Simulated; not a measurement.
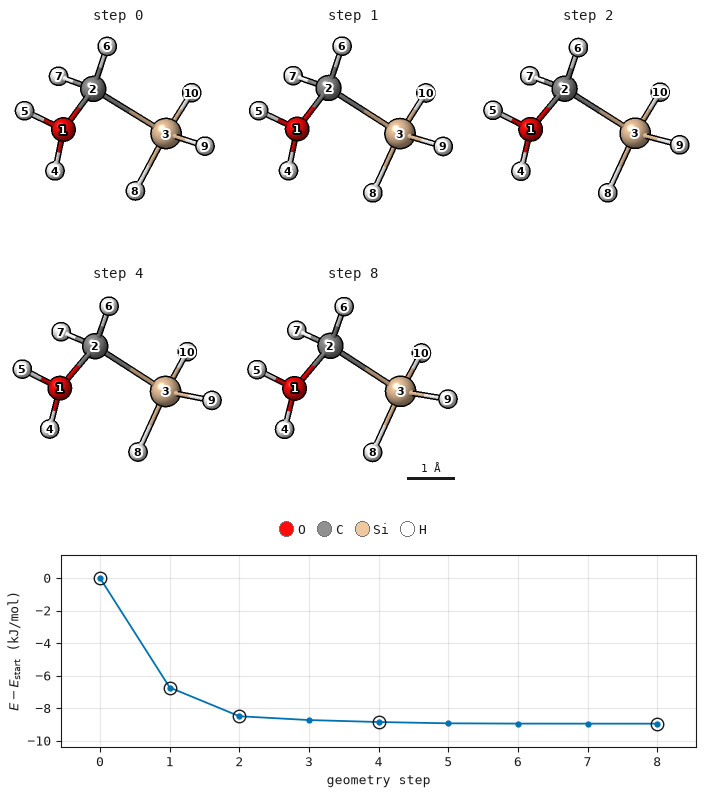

Frames of a relaxation of CH$_{7}$OSi (charge +1), marked on the history of the run. Style: ball-and-stick. Shown at a tilt.

These are results of RKS PBE0-D4/def2-TZVP, not measurements.

Input file:
```yaml
crystal:
  periodic: [false, false, false]
  atoms:
    - {symbol: O, position_ang: [-1.300060, 0.515350, -0.498670]}
    - {symbol: C, position_ang: [0.177330, 0.592160, -0.384100]}
    - {symbol: Si, position_ang: [0.781750, -0.779140, 0.889510]}
    - {symbol: H, position_ang: [-1.555970, -0.408660, -0.703500]}
    - {symbol: H, position_ang: [-1.638150, 1.126200, -1.188500]}
    - {symbol: H, position_ang: [0.389440, 1.596240, -0.026680]}
    - {symbol: H, position_ang: [0.621810, 0.479390, -1.371230]}
    - {symbol: H, position_ang: [0.238020, -1.986350, 0.253590]}
    - {symbol: H, position_ang: [0.057600, -0.445990, 2.108820]}
    - {symbol: H, position_ang: [2.228230, -0.689200, 0.920750]}
basis:
  gaussian: {orbitals: def2-TZVP}
total_charge: 1
hamiltonian: {xc: pbe0, dispersion: d4}
relax: {f_tol: 0.005, max_steps: 200}
```

Run as
```bash
dft run in.yaml --threads 2 --pin off --events-out ev --progress --plain --max-ram 4352MiB
```

Describe the path.

The atom that moves furthest after the best rigid fit is H9 (0.21 Å). Largest moves by element: H 0.21 Å, O 0.11 Å, C 0.05 Å, Si 0.04 Å. Some distances before and after: C2–Si3 1.967 → 1.923 Å, O1–C2 1.484 → 1.520 Å, Si3–H10 1.450 → 1.476 Å, Si3–H9 1.457 → 1.476 Å. Bond angles that change, for instance: C2–Si3–H9 103.3° → 108.2°, C2–O1–H4 109.0° → 113.2°, C2–Si3–H8 100.3° → 103.5°. After 8 geometry steps the energy has fallen by 8.95 kJ/mol. Largest force component: 1.2 eV/Å at the start, 0.0038 eV/Å at the end. From step 0 to 1: H9 moves most (0.07 Å), energy −6.73 kJ/mol. From step 1 to 2: H4 moves most (0.06 Å), energy −1.77 kJ/mol. From step 2 to 4: H8 moves most (0.09 Å), energy −0.36 kJ/mol. From step 4 to 8: H8 moves most (0.04 Å), energy −0.10 kJ/mol.

A run of the PBE0-D4/def2-TZVP relaxation behind this (10 atoms in its input) took 26 s on 2 threads of Arm Neoverse V2. The host was shared, so the time is rough. The program was a development build.
